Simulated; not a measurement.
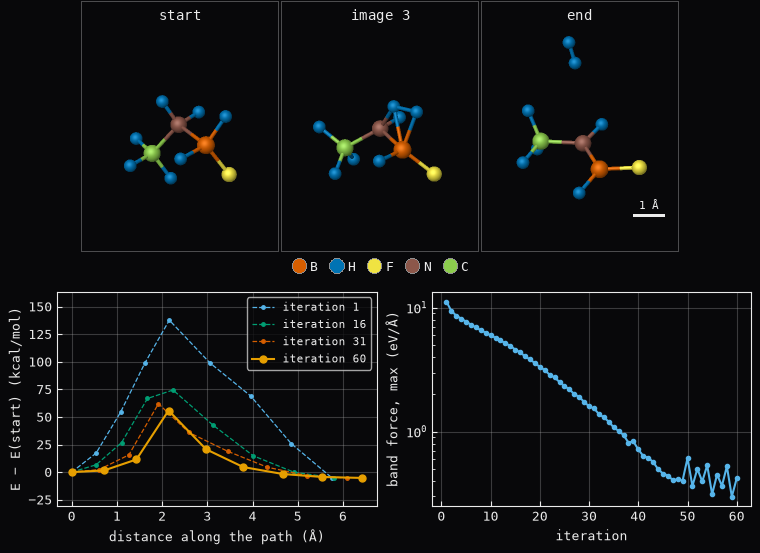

NEB run on CH7BFN. Images are numbered from 0 (start) to 8 (end). The plot follows the band through its iterations. Style: ball-and-stick. Shown from a free direction.

These are results of an electronic-structure code, RHF/def2-SVP, not measurements. Settings: 7 movable images; climbing image; force threshold 0.03 eV/Å; iteration limit 60; optimiser L-BFGS; largest step 0.02 Å; starting path through a guess of the saddle point.

### Did the band converge, and can the barrier be trusted?

The result isn't final. The band hadn't converged when the run stopped after 60 iterations. The largest component of the band force went from 11 to 0.42 eV/Å. The barrier read from it is provisional, though the highest image hardly moved in the last two iterations. The step length is far from the usual. The first iteration put the highest image at 137.7 kcal/mol. Forward barrier 55.8 kcal/mol, backward barrier 61.1 kcal/mol, with image 3 at the top; the reaction energy is −5.3 kcal/mol.

Limits of the set-up: Hartree-Fock leaves out electron correlation.

Time and hardware: the run behind this (11 atoms in its input) lasted 9.3 min of wall time on one thread of Intel Xeon at 2.6 GHz (Ice Lake), with a peak memory of 0.17 GiB. The host was shared with other jobs. The program was a development build.
